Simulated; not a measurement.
**Run report: HfNH4SCl2F, molecular dynamics (part 1 of 3)**

- system: HfNH4SCl2F
- method: RKS PBE0-D4/def2-SVP

It belongs to a series of runs on one base structure; here: dynamics from the highest image of the converged band. Figures and captions count atoms from 1; the log counts them from 0 in places.

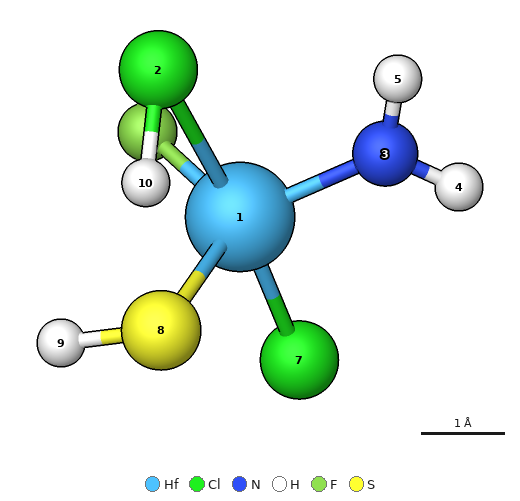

The structure as given in the input (ball-and-stick view, seen at a tilt; atoms are numbered from 1 in the order of the input). Sticks mark near contacts.

Input file:
```yaml
crystal:
  periodic: [false, false, false]
  atoms:
    - { symbol: Hf, position_ang: [0.190014, -0.673181, -0.206104] }
    - { symbol: Cl, position_ang: [0.945139, 0.072036, 2.4002] }
    - { symbol: "N", position_ang: [1.965247, 0.111899, -0.697069] }
    - { symbol: H, position_ang: [2.414675, -0.019601, -1.601375] }
    - { symbol: H, position_ang: [2.484049, 0.802539, -0.159266] }
    - { symbol: F, position_ang: [-1.251804, 0.524288, 0.169014] }
    - { symbol: Cl, position_ang: [-0.418694, -1.616122, -2.268803] }
    - { symbol: S, position_ang: [0.547813, -2.827312, 1.166491] }
    - { symbol: H, position_ang: [-0.754988, -2.947366, 1.518344] }
    - { symbol: H, position_ang: [0.878049, -1.346977, 2.207468] }
basis:
  gaussian: { orbitals: def2-SVP }
hamiltonian:
  xc: pbe0
  dispersion: d4
md:
  timestep: 0.5
  n_steps: 200
  ensemble: nve
  temperature: 300.0
  initial_velocities: maxwell_boltzmann
  seed: 7773
```

Machine: 4 threads of Intel Xeon (Sapphire Rapids), 32 GiB of memory available, shared host.

Run as:
```bash
dft run input.yaml --threads 4 --pin off --max-ram 5120MiB --backend cpu --events-out ev --progress --plain --runs-dir out
```

What the program printed:
```
Engine: dft, x86_64-unknown-linux-gnu
Functional definition: PBE0
  parameter a = 0.25
  parameter kappa = 0.804
  parameter beta = 0.06672455060314922
  exchange = (1 - a)*pbe_x(kappa = kappa, mu = beta*pi^2/3) + a*exact_x
  correlation = pbe_c(beta = beta)
1380 factors; integrals over basis functions are off by at most 3.0e-4 eV
mean field evaluation 1: about -41427.1426 eV, gradient 6.5e1 eV
mean field evaluation 2: about -41393.3750 eV, gradient 1.4e2 eV
mean field evaluation 4: about -41435.4769 eV, gradient 5.5e0 eV
mean field evaluation 8: about -41435.6147 eV, gradient 4.5e-1 eV
mean field evaluation 16: about -41435.6151 eV, gradient 7.9e-5 eV
mean field -41435.61513679 eV, -1522.7307702084 hartree, gradient 7.9e-5 eV, S^2 0.000000; 0 other end points of the search recorded, 0 dependent functions left out
the calculation of the forces begins
reference -41435.61519580 eV, -1522.7307723769 hartree; 41, 41 occupied and 93, 93 virtual orbitals, 1380 factors
md step     0: t =     0.00 fs  T =   300.0 K  F+E_penalty+E_count = -41435.88407307 eV  E_kin = 0.310224 eV  conserved = -41435.57384907 eV  (29 SCF iters)
these checks for a lower state are left out or cut short: starts, cluster_reference, orbital_swaps, neighbouring_geometries, increment
1380 factors; integrals over basis functions are off by at most 3.0e-4 eV
mean field -41435.60705842 eV, -1522.7304733337 hartree, gradient 1.4e-5 eV, S^2 0.000000; 0 other end points of the search recorded, 0 dependent functions left out
the calculation of the forces begins
reference -41435.60711734 eV, -1522.7304754989 hartree; 41, 41 occupied and 93, 93 virtual orbitals, 1380 factors
md step     1: t =     0.50 fs  T =   292.2 K  F+E_penalty+E_count = -41435.87572122 eV  E_kin = 0.302142 eV  conserved = -41435.57357954 eV  (32 SCF iters, 3 dispersion substeps)
[... from here on the SCF iterations and repeated set-up lines of each step are left out, up to the last step ...]
md step     2: t =     1.00 fs  T =   271.8 K  F+E_penalty+E_count = -41435.85410433 eV  E_kin = 0.281062 eV  conserved = -41435.57304265 eV  (32 SCF iters, 3 dispersion substeps)
md step     3: t =     1.50 fs  T =   246.6 K  F+E_penalty+E_count = -41435.82742514 eV  E_kin = 0.254955 eV  conserved = -41435.57247026 eV  (32 SCF iters, 3 dispersion substeps)
md step     4: t =     2.00 fs  T =   224.9 K  F+E_penalty+E_count = -41435.80462575 eV  E_kin = 0.232582 eV  conserved = -41435.57204367 eV  (32 SCF iters, 3 dispersion substeps)
md step     5: t =     2.50 fs  T =   213.3 K  F+E_penalty+E_count = -41435.79245196 eV  E_kin = 0.220582 eV  conserved = -41435.57186949 eV  (33 SCF iters, 3 dispersion substeps)
md step     6: t =     3.00 fs  T =   214.4 K  F+E_penalty+E_count = -41435.79367240 eV  E_kin = 0.221687 eV  conserved = -41435.57198497 eV  (33 SCF iters, 3 dispersion substeps)
md step     7: t =     3.50 fs  T =   226.4 K  F+E_penalty+E_count = -41435.80644279 eV  E_kin = 0.234078 eV  conserved = -41435.57236441 eV  (33 SCF iters, 3 dispersion substeps)
md step     8: t =     4.00 fs  T =   243.5 K  F+E_penalty+E_count = -41435.82474972 eV  E_kin = 0.251836 eV  conserved = -41435.57291388 eV  (33 SCF iters, 3 dispersion substeps)
md step     9: t =     4.50 fs  T =   257.7 K  F+E_penalty+E_count = -41435.83999580 eV  E_kin = 0.266533 eV  conserved = -41435.57346301 eV  (33 SCF iters, 3 dispersion substeps)
md step    10: t =     5.00 fs  T =   261.1 K  F+E_penalty+E_count = -41435.84377958 eV  E_kin = 0.269998 eV  conserved = -41435.57378175 eV  (33 SCF iters, 3 dispersion substeps)
md step    11: t =     5.50 fs  T =   249.3 K  F+E_penalty+E_count = -41435.83149379 eV  E_kin = 0.257834 eV  conserved = -41435.57366008 eV  (33 SCF iters, 3 dispersion substeps)
md step    12: t =     6.00 fs  T =   224.7 K  F+E_penalty+E_count = -41435.80542233 eV  E_kin = 0.232365 eV  conserved = -41435.57305709 eV  (33 SCF iters, 3 dispersion substeps)
md step    13: t =     6.50 fs  T =   196.2 K  F+E_penalty+E_count = -41435.77510978 eV  E_kin = 0.202883 eV  conserved = -41435.57222708 eV  (33 SCF iters, 3 dispersion substeps)
md step    14: t =     7.00 fs  T =   175.7 K  F+E_penalty+E_count = -41435.75331123 eV  E_kin = 0.181663 eV  conserved = -41435.57164869 eV  (33 SCF iters, 3 dispersion substeps)
md step    15: t =     7.50 fs  T =   171.3 K  F+E_penalty+E_count = -41435.74879389 eV  E_kin = 0.177093 eV  conserved = -41435.57170110 eV  (33 SCF iters, 3 dispersion substeps)
md step    16: t =     8.00 fs  T =   182.2 K  F+E_penalty+E_count = -41435.76076274 eV  E_kin = 0.188416 eV  conserved = -41435.57234631 eV  (33 SCF iters, 3 dispersion substeps)
md step    17: t =     8.50 fs  T =   199.5 K  F+E_penalty+E_count = -41435.77941743 eV  E_kin = 0.206256 eV  conserved = -41435.57316103 eV  (30 SCF iters, 3 dispersion substeps)
md step    18: t =     9.00 fs  T =   211.3 K  F+E_penalty+E_count = -41435.79218513 eV  E_kin = 0.218501 eV  conserved = -41435.57368450 eV  (33 SCF iters, 3 dispersion substeps)
md step    19: t =     9.50 fs  T =   209.8 K  F+E_penalty+E_count = -41435.79068464 eV  E_kin = 0.216971 eV  conserved = -41435.57371397 eV  (33 SCF iters, 3 dispersion substeps)
md step    20: t =    10.00 fs  T =   194.1 K  F+E_penalty+E_count = -41435.77402603 eV  E_kin = 0.200694 eV  conserved = -41435.57333252 eV  (33 SCF iters, 3 dispersion substeps)
md step    21: t =    10.50 fs  T =   169.3 K  F+E_penalty+E_count = -41435.74779092 eV  E_kin = 0.175026 eV  conserved = -41435.57276477 eV  (33 SCF iters, 3 dispersion substeps)
md step    22: t =    11.00 fs  T =   143.6 K  F+E_penalty+E_count = -41435.72068006 eV  E_kin = 0.148446 eV  conserved = -41435.57223448 eV  (33 SCF iters, 3 dispersion substeps)
md step    23: t =    11.50 fs  T =   124.8 K  F+E_penalty+E_count = -41435.70098906 eV  E_kin = 0.129091 eV  conserved = -41435.57189770 eV  (33 SCF iters, 3 dispersion substeps)
md step    24: t =    12.00 fs  T =   118.2 K  F+E_penalty+E_count = -41435.69404746 eV  E_kin = 0.122213 eV  conserved = -41435.57183408 eV  (34 SCF iters, 3 dispersion substeps)
md step    25: t =    12.50 fs  T =   124.6 K  F+E_penalty+E_count = -41435.70086777 eV  E_kin = 0.128811 eV  conserved = -41435.57205706 eV  (34 SCF iters, 3 dispersion substeps)
md step    26: t =    13.00 fs  T =   140.6 K  F+E_penalty+E_count = -41435.71791478 eV  E_kin = 0.145398 eV  conserved = -41435.57251711 eV  (33 SCF iters, 3 dispersion substeps)
md step    27: t =    13.50 fs  T =   159.4 K  F+E_penalty+E_count = -41435.73795719 eV  E_kin = 0.164864 eV  conserved = -41435.57309320 eV  (34 SCF iters, 3 dispersion substeps)
md step    28: t =    14.00 fs  T =   172.6 K  F+E_penalty+E_count = -41435.75209125 eV  E_kin = 0.178503 eV  conserved = -41435.57358865 eV  (33 SCF iters, 3 dispersion substeps)
md step    29: t =    14.50 fs  T =   173.2 K  F+E_penalty+E_count = -41435.75290680 eV  E_kin = 0.179141 eV  conserved = -41435.57376605 eV  (33 SCF iters, 3 dispersion substeps)
md step    30: t =    15.00 fs  T =   159.3 K  F+E_penalty+E_count = -41435.73813412 eV  E_kin = 0.164678 eV  conserved = -41435.57345635 eV  (33 SCF iters, 3 dispersion substeps)
md step    31: t =    15.50 fs  T =   135.7 K  F+E_penalty+E_count = -41435.71303977 eV  E_kin = 0.140321 eV  conserved = -41435.57271871 eV  (33 SCF iters, 3 dispersion substeps)
md step    32: t =    16.00 fs  T =   113.5 K  F+E_penalty+E_count = -41435.68924296 eV  E_kin = 0.117325 eV  conserved = -41435.57191796 eV  (33 SCF iters, 3 dispersion substeps)
md step    33: t =    16.50 fs  T =   104.0 K  F+E_penalty+E_count = -41435.67905111 eV  E_kin = 0.107503 eV  conserved = -41435.57154831 eV  (34 SCF iters, 3 dispersion substeps)
md step    34: t =    17.00 fs  T =   112.4 K  F+E_penalty+E_count = -41435.68808580 eV  E_kin = 0.116225 eV  conserved = -41435.57186045 eV  (34 SCF iters, 3 dispersion substeps)
md step    35: t =    17.50 fs  T =   134.4 K  F+E_penalty+E_count = -41435.71159800 eV  E_kin = 0.138953 eV  conserved = -41435.57264475 eV  (33 SCF iters, 3 dispersion substeps)
md step    36: t =    18.00 fs  T =   158.7 K  F+E_penalty+E_count = -41435.73753852 eV  E_kin = 0.164124 eV  conserved = -41435.57341432 eV  (30 SCF iters, 3 dispersion substeps)
md step    37: t =    18.50 fs  T =   174.1 K  F+E_penalty+E_count = -41435.75380501 eV  E_kin = 0.180025 eV  conserved = -41435.57377955 eV  (33 SCF iters, 3 dispersion substeps)
md step    38: t =    19.00 fs  T =   174.7 K  F+E_penalty+E_count = -41435.75426549 eV  E_kin = 0.180616 eV  conserved = -41435.57364913 eV  (33 SCF iters, 3 dispersion substeps)
md step    39: t =    19.50 fs  T =   161.7 K  F+E_penalty+E_count = -41435.74042407 eV  E_kin = 0.167250 eV  conserved = -41435.57317454 eV  (33 SCF iters, 3 dispersion substeps)
md step    40: t =    20.00 fs  T =   141.9 K  F+E_penalty+E_count = -41435.71931437 eV  E_kin = 0.146722 eV  conserved = -41435.57259244 eV  (33 SCF iters, 3 dispersion substeps)
md step    41: t =    20.50 fs  T =   123.6 K  F+E_penalty+E_count = -41435.69988964 eV  E_kin = 0.127782 eV  conserved = -41435.57210800 eV  (33 SCF iters, 3 dispersion substeps)
md step    42: t =    21.00 fs  T =   114.0 K  F+E_penalty+E_count = -41435.68973729 eV  E_kin = 0.117884 eV  conserved = -41435.57185315 eV  (34 SCF iters, 3 dispersion substeps)
md step    43: t =    21.50 fs  T =   117.0 K  F+E_penalty+E_count = -41435.69288688 eV  E_kin = 0.121000 eV  conserved = -41435.57188704 eV  (34 SCF iters, 3 dispersion substeps)
md step    44: t =    22.00 fs  T =   132.1 K  F+E_penalty+E_count = -41435.70880228 eV  E_kin = 0.136598 eV  conserved = -41435.57220410 eV  (33 SCF iters, 3 dispersion substeps)
md step    45: t =    22.50 fs  T =   154.5 K  F+E_penalty+E_count = -41435.73248117 eV  E_kin = 0.159749 eV  conserved = -41435.57273173 eV  (33 SCF iters, 3 dispersion substeps)
md step    46: t =    23.00 fs  T =   176.4 K  F+E_penalty+E_count = -41435.75569269 eV  E_kin = 0.182373 eV  conserved = -41435.57332006 eV  (33 SCF iters, 3 dispersion substeps)
md step    47: t =    23.50 fs  T =   189.3 K  F+E_penalty+E_count = -41435.76945016 eV  E_kin = 0.195703 eV  conserved = -41435.57374697 eV  (33 SCF iters, 3 dispersion substeps)
md step    48: t =    24.00 fs  T =   187.4 K  F+E_penalty+E_count = -41435.76752617 eV  E_kin = 0.193748 eV  conserved = -41435.57377845 eV  (33 SCF iters, 3 dispersion substeps)
md step    49: t =    24.50 fs  T =   170.8 K  F+E_penalty+E_count = -41435.74997054 eV  E_kin = 0.176665 eV  conserved = -41435.57330552 eV  (34 SCF iters, 3 dispersion substeps)
md step    50: t =    25.00 fs  T =   147.0 K  F+E_penalty+E_count = -41435.72452758 eV  E_kin = 0.152031 eV  conserved = -41435.57249638 eV  (33 SCF iters, 3 dispersion substeps)
md step    51: t =    25.50 fs  T =   127.7 K  F+E_penalty+E_count = -41435.70382578 eV  E_kin = 0.132031 eV  conserved = -41435.57179462 eV  (33 SCF iters, 3 dispersion substeps)
md step    52: t =    26.00 fs  T =   122.8 K  F+E_penalty+E_count = -41435.69861663 eV  E_kin = 0.126969 eV  conserved = -41435.57164737 eV  (33 SCF iters, 3 dispersion substeps)
md step    53: t =    26.50 fs  T =   134.4 K  F+E_penalty+E_count = -41435.71114663 eV  E_kin = 0.138999 eV  conserved = -41435.57214720 eV  (34 SCF iters, 3 dispersion substeps)
md step    54: t =    27.00 fs  T =   155.5 K  F+E_penalty+E_count = -41435.73379288 eV  E_kin = 0.160837 eV  conserved = -41435.57295610 eV  (33 SCF iters, 3 dispersion substeps)
md step    55: t =    27.50 fs  T =   174.5 K  F+E_penalty+E_count = -41435.75403835 eV  E_kin = 0.180444 eV  conserved = -41435.57359406 eV  (32 SCF iters, 3 dispersion substeps)
md step    56: t =    28.00 fs  T =   181.7 K  F+E_penalty+E_count = -41435.76169571 eV  E_kin = 0.187921 eV  conserved = -41435.57377469 eV  (33 SCF iters, 3 dispersion substeps)
md step    57: t =    28.50 fs  T =   174.0 K  F+E_penalty+E_count = -41435.75345044 eV  E_kin = 0.179945 eV  conserved = -41435.57350513 eV  (34 SCF iters, 3 dispersion substeps)
md step    58: t =    29.00 fs  T =   154.8 K  F+E_penalty+E_count = -41435.73302057 eV  E_kin = 0.160042 eV  conserved = -41435.57297809 eV  (34 SCF iters, 3 dispersion substeps)
md step    59: t =    29.50 fs  T =   131.4 K  F+E_penalty+E_count = -41435.70835019 eV  E_kin = 0.135928 eV  conserved = -41435.57242234 eV  (34 SCF iters, 3 dispersion substeps)
md step    60: t =    30.00 fs  T =   112.2 K  F+E_penalty+E_count = -41435.68805399 eV  E_kin = 0.116039 eV  conserved = -41435.57201505 eV  (34 SCF iters, 3 dispersion substeps)
md step    61: t =    30.50 fs  T =   103.2 K  F+E_penalty+E_count = -41435.67854240 eV  E_kin = 0.106684 eV  conserved = -41435.57185857 eV  (32 SCF iters, 3 dispersion substeps)
md step    62: t =    31.00 fs  T =   106.7 K  F+E_penalty+E_count = -41435.68229809 eV  E_kin = 0.110311 eV  conserved = -41435.57198738 eV  (32 SCF iters, 3 dispersion substeps)
md step    63: t =    31.50 fs  T =   120.8 K  F+E_penalty+E_count = -41435.69728501 eV  E_kin = 0.124912 eV  conserved = -41435.57237321 eV  (33 SCF iters, 3 dispersion substeps)
md step    64: t =    32.00 fs  T =   139.7 K  F+E_penalty+E_count = -41435.71743111 eV  E_kin = 0.144511 eV  conserved = -41435.57291965 eV  (33 SCF iters, 3 dispersion substeps)
md step    65: t =    32.50 fs  T =   155.5 K  F+E_penalty+E_count = -41435.73424918 eV  E_kin = 0.160794 eV  conserved = -41435.57345473 eV  (33 SCF iters, 3 dispersion substeps)
md step    66: t =    33.00 fs  T =   160.4 K  F+E_penalty+E_count = -41435.73963840 eV  E_kin = 0.165889 eV  conserved = -41435.57374918 eV  (33 SCF iters, 3 dispersion substeps)
md step    67: t =    33.50 fs  T =   150.7 K  F+E_penalty+E_count = -41435.72945270 eV  E_kin = 0.155851 eV  conserved = -41435.57360174 eV  (33 SCF iters, 3 dispersion substeps)
md step    68: t =    34.00 fs  T =   129.1 K  F+E_penalty+E_count = -41435.70644673 eV  E_kin = 0.133457 eV  conserved = -41435.57298937 eV  (33 SCF iters, 3 dispersion substeps)
md step    69: t =    34.50 fs  T =   104.6 K  F+E_penalty+E_count = -41435.68036722 eV  E_kin = 0.108185 eV  conserved = -41435.57218187 eV  (33 SCF iters, 3 dispersion substeps)
md step    70: t =    35.00 fs  T =    89.0 K  F+E_penalty+E_count = -41435.66367766 eV  E_kin = 0.092028 eV  conserved = -41435.57164993 eV  (34 SCF iters, 3 dispersion substeps)
md step    71: t =    35.50 fs  T =    89.7 K  F+E_penalty+E_count = -41435.66448321 eV  E_kin = 0.092744 eV  conserved = -41435.57173885 eV  (34 SCF iters, 3 dispersion substeps)
md step    72: t =    36.00 fs  T =   105.5 K  F+E_penalty+E_count = -41435.68143819 eV  E_kin = 0.109054 eV  conserved = -41435.57238406 eV  (34 SCF iters, 3 dispersion substeps)
md step    73: t =    36.50 fs  T =   127.2 K  F+E_penalty+E_count = -41435.70468552 eV  E_kin = 0.131514 eV  conserved = -41435.57317137 eV  (34 SCF iters, 3 dispersion substeps)
md step    74: t =    37.00 fs  T =   143.4 K  F+E_penalty+E_count = -41435.72198509 eV  E_kin = 0.148316 eV  conserved = -41435.57366924 eV  (34 SCF iters, 3 dispersion substeps)
md step    75: t =    37.50 fs  T =   146.6 K  F+E_penalty+E_count = -41435.72527876 eV  E_kin = 0.151587 eV  conserved = -41435.57369217 eV  (31 SCF iters, 3 dispersion substeps)
md step    76: t =    38.00 fs  T =   135.8 K  F+E_penalty+E_count = -41435.71373646 eV  E_kin = 0.140417 eV  conserved = -41435.57331966 eV  (34 SCF iters, 3 dispersion substeps)
md step    77: t =    38.50 fs  T =   116.1 K  F+E_penalty+E_count = -41435.69277567 eV  E_kin = 0.120012 eV  conserved = -41435.57276408 eV  (34 SCF iters, 3 dispersion substeps)
md step    78: t =    39.00 fs  T =    95.4 K  F+E_penalty+E_count = -41435.67088527 eV  E_kin = 0.098645 eV  conserved = -41435.57224034 eV  (34 SCF iters, 3 dispersion substeps)
md step    79: t =    39.50 fs  T =    81.6 K  F+E_penalty+E_count = -41435.65623829 eV  E_kin = 0.084336 eV  conserved = -41435.57190217 eV  (35 SCF iters, 3 dispersion substeps)
md step    80: t =    40.00 fs  T =    79.6 K  F+E_penalty+E_count = -41435.65417164 eV  E_kin = 0.082340 eV  conserved = -41435.57183114 eV  (35 SCF iters, 3 dispersion substeps)
md step    81: t =    40.50 fs  T =    90.7 K  F+E_penalty+E_count = -41435.66580684 eV  E_kin = 0.093762 eV  conserved = -41435.57204440 eV  (35 SCF iters, 3 dispersion substeps)
md step    82: t =    41.00 fs  T =   111.5 K  F+E_penalty+E_count = -41435.68776174 eV  E_kin = 0.115266 eV  conserved = -41435.57249586 eV  (34 SCF iters, 3 dispersion substeps)
md step    83: t =    41.50 fs  T =   135.3 K  F+E_penalty+E_count = -41435.71293881 eV  E_kin = 0.139870 eV  conserved = -41435.57306850 eV  (34 SCF iters, 3 dispersion substeps)
md step    84: t =    42.00 fs  T =   153.7 K  F+E_penalty+E_count = -41435.73247676 eV  E_kin = 0.158906 eV  conserved = -41435.57357088 eV  (35 SCF iters, 3 dispersion substeps)
md step    85: t =    42.50 fs  T =   159.6 K  F+E_penalty+E_count = -41435.73882759 eV  E_kin = 0.165056 eV  conserved = -41435.57377170 eV  (35 SCF iters, 3 dispersion substeps)
```

The PBE0-D4/def2-SVP dynamics run behind this (10 atoms in its input) needed 8.3 min (wall time) on 4 threads of Intel Xeon Platinum 8488C (Sapphire Rapids). The machine was shared, so the time is rough. The program was a development build.
